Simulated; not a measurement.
# The potential step between two gates: 1T-ZrS2 under 1T-CoBrI, AC

Two oppositely charged gates put a neutral stack in a displacement field D. The voltage between them is D/ε₀ times an electrical distance, shorter than the real one because the stack screens.

How it was computed: unnamed code, plane waves with PAW datasets (the program's set soft_2), PBE-D3(BJ); isolated slab, charged sheets 6 Å from the outer atoms behind model barriers, atoms held. Voltages count from the uncharged case.

```
  run  D/ε₀ (V/nm)  step in an electron's potential, upper less lower gate (eV)
run 1       −1.810                                                       −1.855
run 2        0.000                                                        0.000
run 3        0.905                                                        0.926
run 4        1.810                                                        1.850
run 5        2.714                                                        2.774
run 6        3.619                                                            ?
```

Q: Estimate the withheld value from the rows shown.

A least-squares line through the 5 rows shown has slope 1.0232 and intercept −0.0016; no row lies more than 0.002 eV off it. The size of the slope, 1.023 nm, is the electrical distance; the sheets are 2.138 nm apart, and screening reaches beyond the outer atoms. At 3.619 it gives 1.0232 × 3.619 + (−0.0016) = 3.701 eV, beyond the rows fitted. Rounding and scatter of the rows alone allow about ±0.002 eV there.

The run itself gives 3.697 eV: a miss of −0.004 eV, or 0.1 % of the value. Screening stays linear to within 1 % over this range.

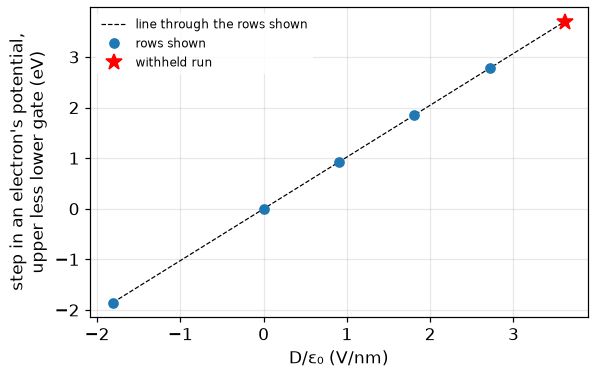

The fit and the withheld run.

Caveats: The gates are model sheets, not atoms. Spin-orbit coupling is left out, which changes the bands of elements this heavy.

Wall times in the study that this comes from, which may hold more runs than are used here (PBE-D3(BJ), spin-polarised, ZrCoS2IBr, 6 atoms, cutoff 420 eV), all on 4 threads of Arm Neoverse V1, shared host:

| run | k-mesh | runs | wall time |
| --- | --- | --- | --- |
| cell relaxation | 12×12×1 | 1 | 5 min |
| SCF, bands and DOS | 24×24×1 | 3 | 3.6 to 3.8 min each |
| SCF and bands | 24×24×1 | 3 | 3.5 min each |

[Logs are printed without paths, hosts, clocks, repeated set-up lines and the standing remarks that a program may print on its own settings, such as how far it seeks lower states.]
